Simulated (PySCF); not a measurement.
## Geometry relaxation of C2H10InN

System: C2H10InN (In(NHMe2)H3).
Method: PBE0-D3(BJ)/def2-SVP geometry optimisation, gas phase (PySCF 2.14.0).

It belongs to a series of runs on one base structure; here: donor: NH3 to NHMe2.

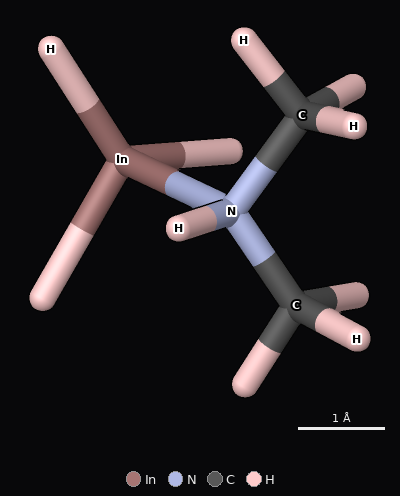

The structure as given in the input (stick view, seen at an oblique angle). Sticks mark near contacts.

**Input**
```
{"job": {"xc": "PBE0", "basis": "def2-SVP", "d3": "d3bj", "grid": 1, "maxiter": 30, "shake": 0.03, "kind": "geom"}, "charge": 0, "multiplicity": 1}
In     0.210680     0.213940    -1.944240
N      0.172220     0.331710     0.355010
C      0.886710    -0.802760     0.831260
C     -1.080790     0.357650     0.847090
H      0.639890     1.177950     0.648620
H      1.954260    -0.729010     0.462170
H      0.513990    -1.715820     0.479160
H      1.019740    -0.815230     1.937400
H     -1.229690     0.382250     2.010840
H     -1.708830     1.216190     0.489000
H     -1.712750    -0.553070     0.516500
H      1.833960     0.276460    -2.226430
H     -0.769360     1.769010    -2.257640
H     -0.749480    -1.153070    -2.105510
```

The first line tells a small driver script what to run in PySCF; the rest is the geometry in Å.

Machine: 1 CPU thread, shared host.

Launched with:
```bash
OMP_NUM_THREADS=1 python <driver script> task.json out
```

**What the program printed**
```
step   0  E = -326.78976659  max force = 0.135713
step   1  E = -326.81596488  max force = 0.024522
step   2  E = -326.81795460  max force = 0.006758
step   3  E = -326.81826504  max force = 0.002019
step   4  E = -326.81834296  max force = 0.001957
step   5  E = -326.81836245  max force = 0.001572
step   6  E = -326.81836493  max force = 0.000721
step   7  E = -326.81836541  max force = 0.000193
optimisation converged
```

**Trajectory as extended XYZ (Å, eV, eV/Å), 8 frames, from step=0 to step=7**
```
14
Properties=species:S:1:pos:R:3:forces:R:3 step=0 energy=-8892.40249
In    0.2107    0.2139   -1.9442   -1.4123   1.6281  -0.7689
N     0.1722    0.3317    0.3550    2.6247   0.1201  -0.8183
C     0.8867   -0.8028    0.8313    3.8602   1.0944   1.1290
C    -1.0808    0.3577    0.8471   -6.9786  -0.3751   2.4240
H     0.6399    1.1780    0.6486    0.4968   0.3513  -0.1595
H     1.9543   -0.7290    0.4622   -0.8663  -0.1910   0.1058
H     0.5140   -1.7158    0.4792   -1.0559  -1.6355  -0.6183
H     1.0197   -0.8152    1.9374   -0.5259  -0.1127  -0.1954
H    -1.2297    0.3822    2.0108    0.7359  -0.1026  -1.5532
H    -1.7088    1.2162    0.4890    0.6706  -0.3241   0.0109
H    -1.7127   -0.5531    0.5165    1.0578   1.0365   0.3439
H     1.8340    0.2765   -2.2264    1.2101   0.0010  -0.1234
H    -0.7694    1.7690   -2.2576    0.5503  -0.7303   0.2095
H    -0.7495   -1.1531   -2.1055   -0.3676  -0.7600   0.0138
14
Properties=species:S:1:pos:R:3:forces:R:3 step=1 energy=-8893.11538
In    0.1861    0.2622   -2.0133   -0.0713   0.0049  -0.1169
N     0.1681    0.3313    0.3771    0.8237  -0.0530  -0.3450
C     0.9547   -0.8044    0.8496    0.2198  -0.0166   0.2771
C    -1.1719    0.3653    0.8818   -1.2610  -0.0336   0.6552
H     0.6559    1.1878    0.6439   -0.0860   0.0123  -0.1210
H     1.9891   -0.7615    0.4700   -0.1906   0.1205  -0.1506
H     0.5052   -1.7390    0.4874   -0.0481  -0.0332   0.0537
H     1.0279   -0.8299    1.9528   -0.1722  -0.0917   0.0056
H    -1.2371    0.3873    1.9901    0.2155   0.0064  -0.0805
H    -1.7449    1.2314    0.5137    0.3106   0.0561  -0.1281
H    -1.7523   -0.5168    0.5662    0.2538  -0.0826  -0.1416
H     1.9202    0.3284   -2.2769   -0.1650  -0.1007   0.0736
H    -0.7391    1.7110   -2.2433   -0.0419   0.2127  -0.0289
H    -0.7813   -1.1968   -2.1558    0.2126  -0.0015   0.0475
14
Properties=species:S:1:pos:R:3:forces:R:3 step=2 energy=-8893.16952
In    0.1714    0.2795   -2.0265   -0.1841   0.1422   0.0207
N     0.1733    0.3269    0.3730    0.3475  -0.1625  -0.1298
C     0.9534   -0.8086    0.8614   -0.1156   0.0279   0.0486
C    -1.1797    0.3582    0.8891   -0.2668   0.0853   0.0774
H     0.6549    1.1905    0.6252   -0.0369  -0.0013  -0.0421
H     1.9725   -0.7546    0.4604    0.0608  -0.0164  -0.0447
H     0.4917   -1.7444    0.5053    0.0475   0.0734   0.0346
H     1.0059   -0.8377    1.9652   -0.0311  -0.0158  -0.0021
H    -1.2154    0.3853    1.9909    0.0346   0.0046   0.0986
H    -1.7106    1.2350    0.4958   -0.0007   0.0341  -0.0188
H    -1.7235   -0.5348    0.5548   -0.0074  -0.0801  -0.0601
H     1.9013    0.3175   -2.2560   -0.0511  -0.0383   0.0129
H    -0.7654    1.7472   -2.2533    0.0953  -0.0292   0.0029
H    -0.7494   -1.2038   -2.1422    0.1079  -0.0240   0.0019
14
Properties=species:S:1:pos:R:3:forces:R:3 step=3 energy=-8893.17797
In    0.1574    0.2891   -2.0288   -0.1038   0.0365   0.0501
N     0.1754    0.3210    0.3667    0.0726  -0.0979  -0.0371
C     0.9539   -0.8095    0.8659   -0.0890   0.0425  -0.0021
C    -1.1842    0.3574    0.8905    0.0407   0.0006  -0.0120
H     0.6534    1.1882    0.6097   -0.0013   0.0153  -0.0119
H     1.9738   -0.7616    0.4612    0.0124  -0.0158   0.0151
H     0.4906   -1.7454    0.5175    0.0286   0.0187  -0.0013
H     0.9962   -0.8335    1.9698    0.0218   0.0057   0.0027
H    -1.2054    0.3861    1.9954   -0.0222  -0.0036  -0.0131
H    -1.7068    1.2377    0.4922   -0.0276  -0.0058   0.0178
H    -1.7200   -0.5416    0.5509   -0.0254   0.0215   0.0174
H     1.8828    0.3202   -2.2504    0.0362  -0.0244  -0.0087
H    -0.7568    1.7577   -2.2533    0.0107   0.0437  -0.0057
H    -0.7299   -1.2096   -2.1439    0.0463  -0.0369  -0.0113
14
Properties=species:S:1:pos:R:3:forces:R:3 step=4 energy=-8893.18009
In    0.1495    0.2928   -2.0293   -0.0630   0.0409   0.0219
N     0.1761    0.3156    0.3616   -0.0627  -0.0337   0.0113
C     0.9535   -0.8099    0.8693   -0.0249   0.0203   0.0011
C    -1.1852    0.3567    0.8898    0.1006  -0.0028  -0.0337
H     0.6528    1.1852    0.5990    0.0043   0.0099  -0.0057
H     1.9747   -0.7662    0.4665    0.0001  -0.0018   0.0164
H     0.4940   -1.7485    0.5265    0.0006  -0.0090  -0.0106
H     0.9945   -0.8271    1.9735    0.0176   0.0097   0.0008
H    -1.2028    0.3870    1.9945   -0.0158  -0.0035  -0.0086
H    -1.7078    1.2380    0.4932   -0.0102  -0.0044   0.0097
H    -1.7260   -0.5405    0.5538   -0.0118   0.0142   0.0123
H     1.8774    0.3185   -2.2503    0.0262  -0.0117  -0.0085
H    -0.7542    1.7724   -2.2525    0.0200  -0.0108   0.0061
H    -0.7161   -1.2178   -2.1524    0.0190  -0.0172  -0.0124
14
Properties=species:S:1:pos:R:3:forces:R:3 step=5 energy=-8893.18062
In    0.1450    0.2945   -2.0295    0.0037  -0.0025  -0.0009
N     0.1749    0.3118    0.3585   -0.0808   0.0055   0.0280
C     0.9518   -0.8097    0.8725    0.0199  -0.0044   0.0049
C    -1.1850    0.3567    0.8890    0.0593   0.0046  -0.0247
H     0.6510    1.1830    0.5919    0.0069   0.0009  -0.0078
H     1.9739   -0.7672    0.4719    0.0019   0.0022   0.0040
H     0.4958   -1.7512    0.5334   -0.0085  -0.0076  -0.0040
H     0.9942   -0.8202    1.9768    0.0016   0.0046  -0.0006
H    -1.2021    0.3880    1.9934   -0.0026  -0.0019   0.0026
H    -1.7075    1.2387    0.4941   -0.0022   0.0011   0.0012
H    -1.7312   -0.5382    0.5565   -0.0030  -0.0009   0.0009
H     1.8759    0.3170   -2.2521    0.0031  -0.0045  -0.0016
H    -0.7500    1.7767   -2.2470   -0.0041   0.0060   0.0046
H    -0.7061   -1.2235   -2.1659    0.0050  -0.0032  -0.0067
14
Properties=species:S:1:pos:R:3:forces:R:3 step=6 energy=-8893.18069
In    0.1454    0.2939   -2.0302    0.0107  -0.0017  -0.0064
N     0.1733    0.3104    0.3579   -0.0371   0.0112   0.0154
C     0.9511   -0.8095    0.8743    0.0163  -0.0084   0.0032
C    -1.1852    0.3573    0.8882    0.0152  -0.0003  -0.0028
H     0.6499    1.1821    0.5891    0.0045  -0.0006  -0.0093
H     1.9737   -0.7672    0.4747   -0.0042   0.0036  -0.0016
H     0.4956   -1.7522    0.5372   -0.0033  -0.0015   0.0020
H     0.9937   -0.8165    1.9786   -0.0031  -0.0004   0.0002
H    -1.2026    0.3891    1.9927   -0.0001  -0.0008  -0.0011
H    -1.7077    1.2394    0.4935    0.0032   0.0000  -0.0012
H    -1.7336   -0.5371    0.5571    0.0013  -0.0002  -0.0007
H     1.8772    0.3151   -2.2519   -0.0037   0.0003   0.0011
H    -0.7495    1.7775   -2.2432   -0.0003  -0.0026   0.0041
H    -0.7008   -1.2262   -2.1748    0.0008   0.0015  -0.0029
14
Properties=species:S:1:pos:R:3:forces:R:3 step=7 energy=-8893.18070
In    0.1476    0.2926   -2.0311    0.0099  -0.0045  -0.0045
N     0.1715    0.3097    0.3577    0.0003   0.0006   0.0047
C     0.9500   -0.8092    0.8762    0.0044  -0.0018  -0.0003
C    -1.1860    0.3579    0.8875   -0.0099   0.0020   0.0057
H     0.6489    1.1817    0.5864    0.0010  -0.0009  -0.0070
H     1.9724   -0.7667    0.4762   -0.0011   0.0002  -0.0025
H     0.4946   -1.7528    0.5411    0.0003   0.0021   0.0030
H     0.9929   -0.8138    1.9805   -0.0029  -0.0014   0.0004
H    -1.2039    0.3907    1.9920    0.0009   0.0002   0.0009
H    -1.7078    1.2401    0.4921    0.0009   0.0005  -0.0015
H    -1.7354   -0.5362    0.5576    0.0012  -0.0016  -0.0020
H     1.8797    0.3144   -2.2502   -0.0026   0.0027   0.0022
H    -0.7482    1.7760   -2.2400   -0.0013  -0.0004   0.0012
H    -0.6957   -1.2283   -2.1826   -0.0011   0.0022  -0.0003
```

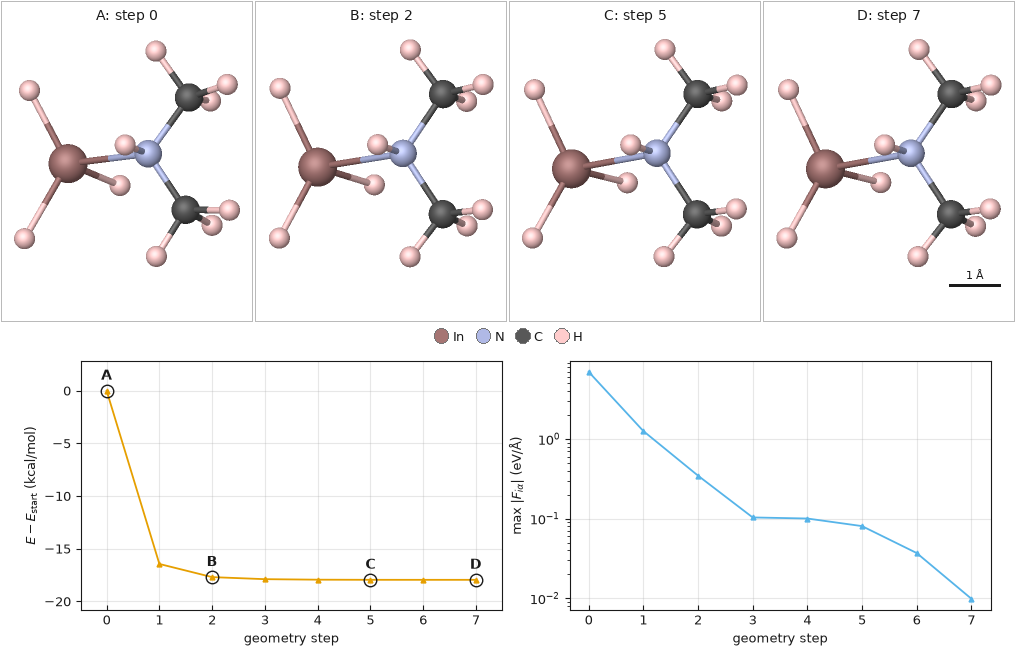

Frames of the relaxation (ball-and-stick view, seen at a tilt) above the curves, on which the letters mark them (steps are counted from 0).

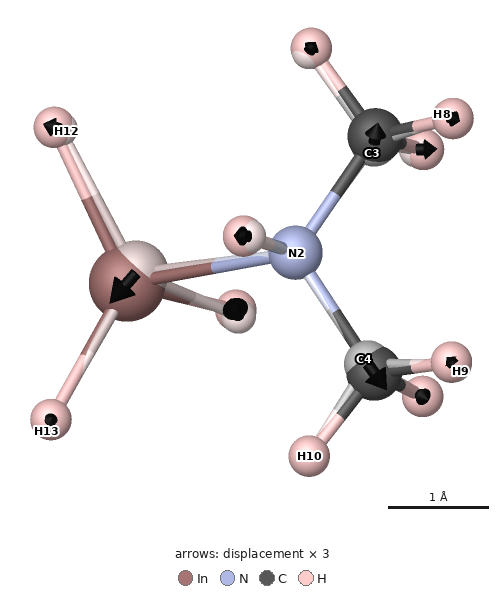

Start (faint) and end (solid) with the displacements as black arrows, magnified 3 times (ball-and-stick view, seen at a tilt). The two geometries are laid on each other by the best rigid fit. After 7 geometry steps the energy has fallen by 17.9 kcal/mol. Largest force component: 7 eV/Å at the start, 0.0099 eV/Å at the end. The largest move after the best rigid fit is that of In1, 0.14 Å. By element the largest moves are In 0.14 Å, H 0.11 Å, C 0.11 Å, N 0.02 Å. Distances before and after: In1–H13 1.865 → 1.745 Å, N2–C4 1.346 → 1.458 Å, In1–H12 1.649 → 1.746 Å, In1–N2 2.303 → 2.389 Å. Among the angles that change: H13–In1–H14 111.3° → 118.8°, H6–C3–H8 102.2° → 109.1°, H12–In1–H14 125.3° → 118.6°. (Atoms are counted from 1 in the order of the input.)

**Results in brief**

```csv
quantity,value
outcome,converged
total energy,−326.818365 hartree
dipole moment,4.68 D
point group,Cs
wall time,52 s
peak memory,0.48 GiB
```

Hardware used: one thread of Arm Neoverse V1. The machine was shared with other jobs.
